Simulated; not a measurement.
## SnS2/SnS2 (1T bilayer): converging the G0W0 gap

Wanted: a G0W0 gap for SnS2/SnS2 (1T bilayer) that is converged in bands and cutoff, or an estimate of the limit.

Program: an electronic-structure code. Level of theory: G0W0 on LDA, plane waves, PAW; PAW set soft_1. Results are calculated unless marked as measured.

## (1) The starting structure

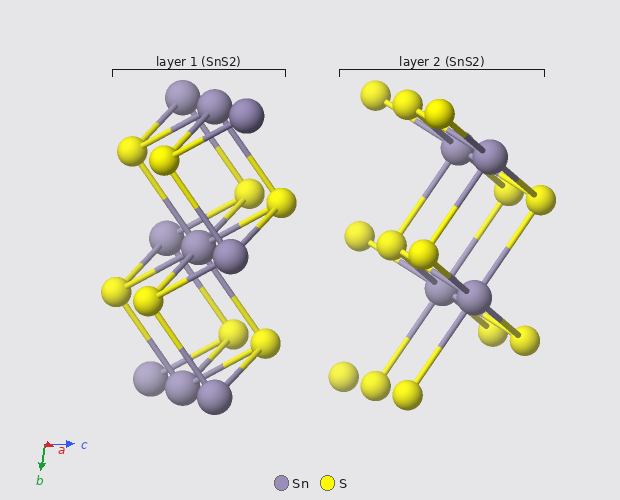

The starting structure, seen from the side, with the c axis across the page (tin purple, sulfur yellow). 2×2×1 cells are drawn. Bonds to atoms that aren't drawn are left out. Some periodic images of atoms are drawn too.

The cell holds 6 atoms: 2 Sn and 4 S. Cell: a = 3.627 Å, b = 3.627 Å, c = 40.500 Å, α = 90.0°, β = 90.0°, γ = 120.0°. Regions: layer 1 (SnS2), 3 atoms (1 Sn and 2 S); layer 2 (SnS2), 3 atoms (1 Sn and 2 S). Vacuum lies along c.

The structure was relaxed with LDA. The runs that relaxed it are not among those shown. The Coulomb interaction is cut off across the vacuum.

## (2) 274 empty bands, screening to 41 eV

Now the one-shot GW correction: screening in the RPA, then the self-energy of the levels asked for. This step takes PAW set soft_1 files.

File input.yaml:

```yaml
crystal:
  lattice:
    - [3.6265353099, 0.0, 0.0]
    - [-1.813267655, 3.1406717061, 0.0]
    - [0.0, 0.0, 40.5]
  atoms:
    - { symbol: Sn, position: [0.0, 0.0, 0.4294629998] }
    - { symbol: S, position: [0.3333333333, 0.6666666667, 0.4657280877] }
    - { symbol: S, position: [0.6666666667, 0.3333333333, 0.393378664] }
    - { symbol: Sn, position: [0.6666666667, 0.3333333333, 0.5704848011] }
    - { symbol: S, position: [0.3333333333, 0.6666666667, 0.606621336] }
    - { symbol: S, position: [0.0, 0.0, 0.5342433797] }
  periodic: [true, true, false]
kpoints:
  mp_grid: { grid: [6, 6, 1] }
hamiltonian:
  xc: lda
  pseudopotentials: { kind: paw, paw: { folder: soft_1 }, xc_functional: pbe }
scf:
  occupations: { method: fixed }
gw:
  n_empty_bands: 274
  ecut_chi: 41
  qp_bands: [v2, c2]
  qp_kpoints: band_edges
  screening: { model: contour_deformation }
```

The run is started by

```
$ dft run input.yaml --threads 4 --pin off --max-ram 17510MiB --backend cpu --events-out ev --progress --plain --runs-dir out
```

Numbers of over 12 decimals in the logs are rounded to 6 here.

Log:

```text
Engine: dft, aarch64-unknown-linux-gnu
Pseudopotentials: kind: paw
Pseudopotential: Sn, paw, valence charge 14, recommended cutoff 420 eV (normal), soft_1/Sn.paw
Pseudopotential: S, paw, valence charge 6, recommended cutoff 420 eV (normal), soft_1/S.paw
Functional definition: SPW92
  exchange = slater_x
  correlation = pw_c
Crystal: 6 atoms, lattice volume = 461.285 Å³
Basis set: ecut = 420 eV, 8871 PW (Γ)
Bands: 32, of which v1, the nominal top of the filled ones, is band 26 counted from 1 (25 counted from 0)
Symmetry: 6 space group operations
Space group: P3m1 (ITA 156), of the structure as read, at distance tolerance 7.7e-5 Å
k-points: 7 of 36 (time reversal used)
Non-local potential: Sn, projectors of the file, l = 0: 2, l = 1: 2, l = 2: 2, l = 3: 1
Non-local potential: S, projectors of the file, l = 0: 2, l = 1: 2, l = 2: 1
PAW form: soft (Blöchl's): semilocal exchange-correlation on the pseudo side does not see the compensation charge
PAW frozen core: Sn, regenerated for the run's functional, and the local potential with it (the file was generated under x = pbe(κ = 0.804, μ = 0.219515), c = pbe(β = 0.066725))
PAW frozen core: S, regenerated for the run's functional, and the local potential with it (the file was generated under x = pbe(κ = 0.804, μ = 0.219515), c = pbe(β = 0.066725))
PAW one-centre angular grid: Sn, 590 points (default); XC on 64 Gauss nodes
PAW one-centre angular grid: S, 110 points (default); XC on 64 Gauss nodes
Initial density: superposition of atomic densities (neutral atoms: chi_scale 0, normalization atom)
Initial wavefunctions: pseudopotential atomic-orbital guess
Functional: x = slater, c = lda
SCF iter   1: F=—  HF=-15240.586813 eV  |F-HF|=—  |Δ(HF+E_count)|=         —  Δρ=2.06e-2  dr2=2.97e0  ethr=3.10e-3  ⟨swp⟩=8.0  Hψ=1258  notcnv=0  defer=28
preconditioner: auto → Resta (q_TF=auto, 1.896 Å⁻¹)  ε∞=1.7  [insulator: Δε(μ)=1.799 eV  Ē_g=15.216 eV  n_scr=24 (ndim 8)  ℏωp=12.5 eV  f_vac=0.694  ε∞_Penn≈1.7  vacuum switching on, ρ_ref=1.7e-2 e/Å³]
SCF iter   2: F=—  HF=-15239.645550 eV  |F-HF|=—  |Δ(HF+E_count)|=   9.41e-1  Δρ=8.18e-3  dr2=2.67e-1  ethr=3.10e-3  ⟨swp⟩=4.4  Hψ=592  notcnv=0  defer=28
SCF iter   3: F=—  HF=-15239.593165 eV  |F-HF|=—  |Δ(HF+E_count)|=   5.24e-2  Δρ=3.85e-3  dr2=6.04e-2  ethr=5.13e-4  ⟨swp⟩=4.0  Hψ=406  notcnv=0  defer=28
SCF iter   4: F=—  HF=-15239.596312 eV  |F-HF|=—  |Δ(HF+E_count)|=   3.15e-3  Δρ=1.87e-3  dr2=1.07e-1  ethr=1.16e-4  ⟨swp⟩=4.6  Hψ=466  notcnv=0  defer=28
SCF iter   5: F=—  HF=-15239.585315 eV  |F-HF|=—  |Δ(HF+E_count)|=   1.10e-2  Δρ=8.45e-4  dr2=1.05e-2  ethr=1.16e-4  ⟨swp⟩=4.0  Hψ=316  notcnv=0  defer=28
SCF iter   6: F=—  HF=-15239.584092 eV  |F-HF|=—  |Δ(HF+E_count)|=   1.22e-3  Δρ=2.28e-4  dr2=7.73e-4  ethr=2.02e-5  ⟨swp⟩=3.3  Hψ=368  notcnv=0  defer=28
SCF iter   7: F=—  HF=-15239.584133 eV  |F-HF|=—  |Δ(HF+E_count)|=   4.06e-5  Δρ=1.15e-4  dr2=5.17e-4  ethr=1.49e-6  ⟨swp⟩=3.7  Hψ=477  notcnv=0  defer=28
SCF iter   8: F=—  HF=-15239.584087 eV  |F-HF|=—  |Δ(HF+E_count)|=   4.63e-5  Δρ=4.77e-5  dr2=1.16e-5  ethr=9.94e-7  ⟨swp⟩=2.4  Hψ=269  notcnv=0  defer=28
SCF iter   9: F=—  HF=-15239.584084 eV  |F-HF|=—  |Δ(HF+E_count)|=   2.45e-6  Δρ=2.01e-5  dr2=2.55e-6  ethr=2.23e-8  ⟨swp⟩=4.0  Hψ=528  notcnv=0  defer=28
SCF iter  10: F=—  HF=-15239.584084 eV  |F-HF|=—  |Δ(HF+E_count)|=   1.47e-7  Δρ=4.13e-6  dr2=1.33e-7  ethr=4.91e-9  ⟨swp⟩=2.6  Hψ=362  notcnv=0  defer=28
SCF iter  11: F=-15239.584084 eV  HF=-15239.584084 eV  |F-HF|=1.56e-8  |Δ(HF+E_count)|=   2.05e-9  Δρ=1.33e-6  dr2=1.94e-8  ethr=1.92e-10  ⟨swp⟩=23.6  Hψ=1602  notcnv=0
SCF 1 converged in 11 iterations: F = -15239.584084 eV  dr2 = 1.94e-8
  greatest PAW one-centre occupation: 0.995 electrons in one spin orbital (limit 2), on the Sn atom at site 0 (counted from 0), in its partial waves of l = 2
NSCF: frozen V_eff on 7 k-points
G₀W₀ screening: q 1/7
[... further progress lines ...]
SCF converged after 11 iterations
Free energy (F): -15239.584084 eV
Harris-Foulkes:  -15239.584084 eV  (|F-HF|=1.56e-8)
Internal energy: -15239.584084 eV  (E = F + TS)
E sigma→0 (E₀):  -15239.584084 eV
Fermi energy:    -6.838836 eV
--- Per-component energies (eV) ---
  E_band       = -928.075312
  E_kinetic    = 764.209274
  E_local      = -144861.024103  (includes V_loc(G=0)·N_el)
  E_nonlocal   = 442.664108
  E_hartree    = 71958.739925
  E_xc         = -601.523724
  E_vxc        = -492.806539  (∫ρ·V_xc dr)
  E_paw        = -10763.026596  (= ΣΔE_a)
  E_vpaw       = -698.586841  (= ΣTr[D̂ρ^β])
  E_aug_tail   = 0.000561  (compensation charges beyond the density's cutoff)
  E_ewald      = 67818.913898
  E_core_change = 1.462573  (= ΣΔE_core)
  E_smearing   = -0.000000  (= −TS)
  E_closure    = -0.000000  (closes the sum)
  Σ components = -15239.584084   (vs F -15239.584084, Δ=0.00e0)
--- Band table (eV; the first three rows and the last of 7) ---
  k-point 0: bands = [... 22 lower, -7.0510, -7.0510, -6.9491, -6.9491, -4.6884, -3.9630, -3.2589, -3.1581, ... 2 higher]
  k-point 1: bands = [... 22 lower, -7.8767, -7.0387, -6.9977, -6.8388, -3.9907, -3.8813, -2.3629, -2.1824, ... 2 higher]
  k-point 2: bands = [... 22 lower, -7.7042, -7.2015, -7.1577, -6.9741, -5.0190, -4.7654, -2.1786, -1.9806, ... 2 higher]
  k-point 6: bands = [... 22 lower, -7.9692, -7.6668, -7.6448, -7.2768, -4.2839, -4.2047, -1.2129, -0.9306, ... 2 higher]
--- G₀W₀: contour deformation, 6 samples at zero and on the imaginary axis and 2 off it, 36 q-points, 274 empty bands' worth ---
  eigenvalues of the whole cell's RPA ε∞ on this k-mesh (on a slab, of 1 + 4πα/V) = 1.2353, 3.3776, 3.3776; static W/v taken at q = 0 is 0.460869
  gw.qp_kpoints: band_edges: 7 of 7 stored k-points solved, in 1 pass; an edge of the gap read off the rows below is read off those points alone
    ik  band        ε_KS         Σx   Σc(E_QP)       V_xc       Z   E_QP_lin       E_QP  E_QP is
     0    25     -6.9491   -18.3949     2.1181   -16.2567  0.7405    -6.9694    -6.9694  root
     0    26     -6.9491   -18.3949     2.1181   -16.2567  0.7405    -6.9694    -6.9694  root
     0    27     -4.6884   -11.7284    -2.9715   -15.8546  0.7796    -3.5068    -3.5337  root
     0    28     -3.9630   -11.9571    -3.1264   -16.3000  0.7681    -2.7055    -2.7464  root
     1    25     -6.9977   -18.2579     2.1802   -16.0415  0.7380    -7.0340    -7.0340  root
     1    26     -6.8388   -18.3495     2.1224   -16.2126  0.7413    -6.8533    -6.8533  root
     1    27     -3.9907   -11.6807    -3.2173   -16.1397  0.7594    -2.7062    -2.7492  root
     1    28     -3.8813   -11.8052    -3.2458   -16.2971  0.7567    -2.5904    -2.6353  root
     2    25     -7.1577   -17.9810     2.4373   -15.4267  0.7338    -7.2750    -7.2746  root
     2    26     -6.9741   -18.3059     2.1770   -16.0849  0.7390    -7.0180    -7.0180  root
     2    27     -5.0190   -10.7995    -2.9582   -14.8902  0.7691    -3.8587    -3.8865  root
     2    28     -4.7654   -10.6801    -3.0852   -14.9099  0.7673    -3.5892    -3.6208  root
     3    25     -7.3187   -18.1386     2.3043   -15.7428  0.7319    -7.4104    -7.4102  root
     3    26     -7.0684   -18.3010     2.2114   -16.0303  0.7375    -7.1278    -7.1277  root
     3    27     -5.5264   -10.7470    -2.7616   -14.5767  0.7716    -4.4364    -4.4583  root
     3    28     -5.2541   -10.8260    -2.8783   -14.8039  0.7698    -4.1296    -4.1545  root
     4    25     -7.3860   -17.8086     2.4481   -15.2266  0.7312    -7.5205    -7.5200  root
     4    26     -6.8694   -18.2343     2.3418   -15.8155  0.7378    -6.9465    -6.9463  root
     4    27     -4.1174   -11.7641    -3.1636   -16.1645  0.7546    -2.8347    -2.8806  root
     4    28     -3.9046   -11.8064    -3.2815   -16.3381  0.7500    -2.6030    -2.6544  root
     5    25     -7.3454   -17.8750     2.4490   -15.2886  0.7295    -7.4833    -7.4828  root
     5    26     -7.1452   -18.0665     2.3926   -15.5645  0.7336    -7.2550    -7.2547  root
     5    27     -4.5683   -11.3760    -2.9902   -15.5365  0.7602    -3.3632    -3.3981  root
     5    28     -4.3950   -11.4135    -3.0965   -15.7020  0.7568    -3.1631    -3.2029  root
     6    25     -7.6448   -17.6920     2.5549   -14.9591  0.7209    -7.8239    -7.8228  root
     6    26     -7.2768   -17.9817     2.4281   -15.4291  0.7308    -7.4016    -7.4012  root
     6    27     -4.2839   -11.0930    -3.1635   -15.4415  0.7568    -3.0580    -3.0988  root
     6    28     -4.2047   -11.3174    -3.2079   -15.7259  0.7540    -2.9589    -3.0041  root
```

Elapsed: 3 min, on 4 threads of Arm Neoverse V1, shared host; peak memory 3.1 GiB.

This step gave:

| Property | Result |
| --- | --- |
| bands summed | 300 |
| plane waves in the screening matrix | 241 |
| q-points in the mesh | 36 |
| G0W0 gap on the mesh | 2.395 eV |
| k of the valence top | 0, 0.1667, 0 |
| k of the conduction bottom | 0, -0.5, 0 |
| starting gap on the mesh | 1.312 eV |
| Z at the valence top | 0.7413 |
| Z at the conduction bottom | 0.7716 |
| least direct G0W0 gap on the computed points | 2.669 eV |

The gap on the mesh goes from 1.31 eV to 2.40 eV, a correction of +1.08 eV. Between the two edge states, bare exchange in place of the xc potential would open the gap by 5.97 eV, and correlation takes back 4.88 eV.

## (3) 680 empty bands, screening to 75 eV

Bands and screening cutoff are moved together, since each hides the error of the other.

Edit input.yaml of step 2 so:

```diff
@@ -20,5 +20,6 @@
   occupations: { method: fixed }
+  convergence: { dr2_threshold: 1.0e-10 }
 gw:
-  n_empty_bands: 274
-  ecut_chi: 41
+  n_empty_bands: 680
+  ecut_chi: 75.0
   qp_bands: [v2, c2]
```

Log:

```text
[...]
Crystal: 6 atoms, lattice volume = 461.285 Å³
Basis set: ecut = 420 eV, 8871 PW (Γ)
Bands: 32, of which v1, the nominal top of the filled ones, is band 26 counted from 1 (25 counted from 0)
Symmetry: 6 space group operations
[...]
k-points: 7 of 36 (time reversal used)
[...]
SCF iter   1: F=—  HF=-15240.586813 eV  |F-HF|=—  |Δ(HF+E_count)|=         —  Δρ=2.06e-2  dr2=2.97e0  ethr=3.10e-3  ⟨swp⟩=8.0  Hψ=1258  notcnv=0  defer=28
[...]
SCF iter  13: F=-15239.584084 eV  HF=-15239.584084 eV  |F-HF|=1.06e-10  |Δ(HF+E_count)|=  2.36e-10  Δρ=1.22e-7  dr2=7.60e-11  ethr=1.00e-12  ⟨swp⟩=22.4  Hψ=1942  notcnv=0
SCF 1 converged in 13 iterations: F = -15239.584084 eV  dr2 = 7.60e-11
[...]
NSCF: frozen V_eff on 7 k-points
G₀W₀ screening: q 1/7
[... further progress lines ...]
SCF converged after 13 iterations
Free energy (F): -15239.584084 eV
[...]
Internal energy: -15239.584084 eV  (E = F + TS)
E sigma→0 (E₀):  -15239.584084 eV
Fermi energy:    -6.838809 eV
[...]
--- Band table (eV; the first three rows and the last of 7) ---
  k-point 0: bands = [... 22 lower, -7.0510, -7.0510, -6.9491, -6.9491, -4.6884, -3.9630, -3.2589, -3.1581, ... 2 higher]
  k-point 1: bands = [... 22 lower, -7.8767, -7.0387, -6.9977, -6.8388, -3.9907, -3.8813, -2.3629, -2.1824, ... 2 higher]
  k-point 2: bands = [... 22 lower, -7.7041, -7.2014, -7.1576, -6.9740, -5.0190, -4.7653, -2.1785, -1.9806, ... 2 higher]
  k-point 6: bands = [... 22 lower, -7.9692, -7.6668, -7.6448, -7.2767, -4.2839, -4.2046, -1.2129, -0.9305, ... 2 higher]
[...]
0    25     -6.9491   -18.3949     1.8242   -16.2567  0.7323    -7.2655    -7.2632  root
     0    26     -6.9491   -18.3949     1.8242   -16.2567  0.7323    -7.2655    -7.2632  root
     0    27     -4.6884   -11.7284    -3.2552   -15.8546  0.7734    -3.8043    -3.8175  root
     0    28     -3.9630   -11.9571    -3.4356   -16.3000  0.7619    -3.0365    -3.0556  root
     1    25     -6.9977   -18.2579     1.8887   -16.0415  0.7300    -7.3280    -7.3255  root
     1    26     -6.8388   -18.3495     1.8218   -16.2126  0.7332    -7.1561    -7.1539  root
     1    27     -3.9907   -11.6807    -3.5452   -16.1396  0.7531    -3.0566    -3.0770  root
     1    28     -3.8813   -11.8052    -3.5760   -16.2971  0.7500    -2.9443    -2.9654  root
[...]
6    25     -7.6448   -17.6920     2.3022   -14.9591  0.7148    -8.0825    -8.0755  root
     6    26     -7.2767   -17.9816     2.1549   -15.4291  0.7241    -7.6787    -7.6743  root
     6    27     -4.2839   -11.0931    -3.4704   -15.4416  0.7508    -3.3870    -3.4058  root
     6    28     -4.2046   -11.3174    -3.5233   -15.7259  0.7479    -3.2961    -3.3194  root
```

The job ended after 20 min (4 threads; peak memory 9 GiB; 77 min of CPU time).

Numbers from this step:

```yaml
bands_summed: 706
plane_waves_in_the_screening_matrix: 723
q_points_in_the_mesh: 36
g0w0_gap_on_the_mesh: 2.412 eV
k_of_the_valence_top: 0, 0.1667, 0
k_of_the_conduction_bottom: 0, -0.5, 0
starting_gap_on_the_mesh: 1.312 eV
z_at_the_valence_top: 0.7332
z_at_the_conduction_bottom: 0.7664
least_direct_g0w0_gap_on_the_computed_points: 2.672 eV
```

Against the run with 6×6×1 mesh, 274 empty bands, screening to 41 eV, PAW set soft_1 files, the gap moves by +0.017 eV.

## (4) Side by side

Times are wall times on 4 threads of Arm Neoverse V1, shared host, good to a factor of about two.

| mesh | files | frequency | bands summed | cutoff (eV) | start (eV) | G0W0 (eV) | time | host memory (GiB) |
| --- | --- | --- | --- | --- | --- | --- | --- | --- |
| 6×6×1 | PAW set soft_1 | contour deformation | 300 | 41 | 1.312 | 2.395 | 3 min | 3.1 |
| 6×6×1 | PAW set soft_1 | contour deformation | 706 | 75 | 1.312 | 2.412 | 20 min | 9.0 |

The parts of the quasiparticle energy at the two band edges (eV; QP = start + Σx + Σc − Vxc):

| run | edge | start | Σx | Σc | Vxc | Z | QP |
| --- | --- | --- | --- | --- | --- | --- | --- |
| 300 bands | valence top | -6.84 | -18.35 | 2.12 | -16.21 | 0.74 | -6.85 |
| 300 bands | conduction bottom | -5.53 | -10.75 | -2.76 | -14.58 | 0.77 | -4.46 |
| 706 bands | valence top | -6.84 | -18.35 | 1.82 | -16.21 | 0.73 | -7.15 |
| 706 bands | conduction bottom | -5.53 | -10.75 | -3.04 | -14.58 | 0.77 | -4.74 |

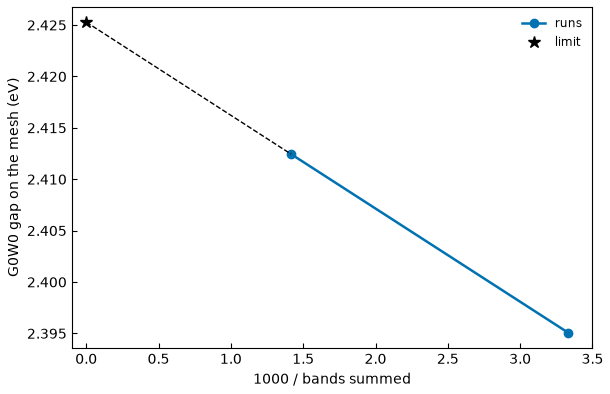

The gap against one over the number of bands; the dashed line carries the two highest rungs to the limit.

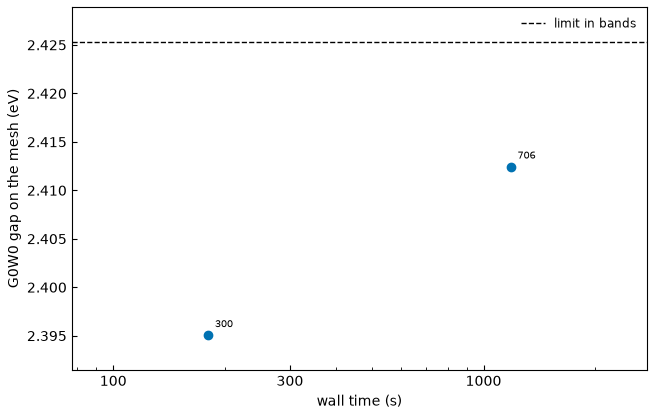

Result against wall time.

## (5) What came out

```
300 bands, 41 eV                    : 2.395 eV
706 bands, 75 eV                    : 2.412 eV
estimated limit in bands and cutoff : 2.43 eV
mesh and start                      : 6×6×1, LDA
```

What this shows: A line in one over the bands through the two rungs gives 2.43 eV, +0.01 eV from the top rung; with two points alone it is an unchecked estimate. The rungs stand 0.03 eV (300 bands) and 0.01 eV (706 bands) from it. From 300 to 706 bands the gap moves by +0.02 eV while the time grows 6.6-fold. Σc changes by −0.30 eV at the valence top and −0.28 eV at the conduction bottom, so the levels themselves move more than the gap between them. The mesh in the plane is coarse for a sheet; gap and any exciton binding can still move on denser ones. The many-body steps are scalar-relativistic: spin-orbit coupling is not in them.

[Paths, hosts, dates, memory and timing lines, banners, echoed tables and standing remarks are left out of the program output.]

[Logs are printed without paths, hosts, clocks, repeated set-up lines and the standing remarks that a program may print on its own settings, such as how far it seeks lower states.]

[Runs of the session that timed out or met a known fault of the program may be left out.]

[Cells called generated may have been cut or substituted from an entry of the Crystallography Open Database or the Materials Project.]

[Hosts, paths, dates, database ids (printed as entryN), source tags and the programs' standing remarks are cut or masked in the printed files.]
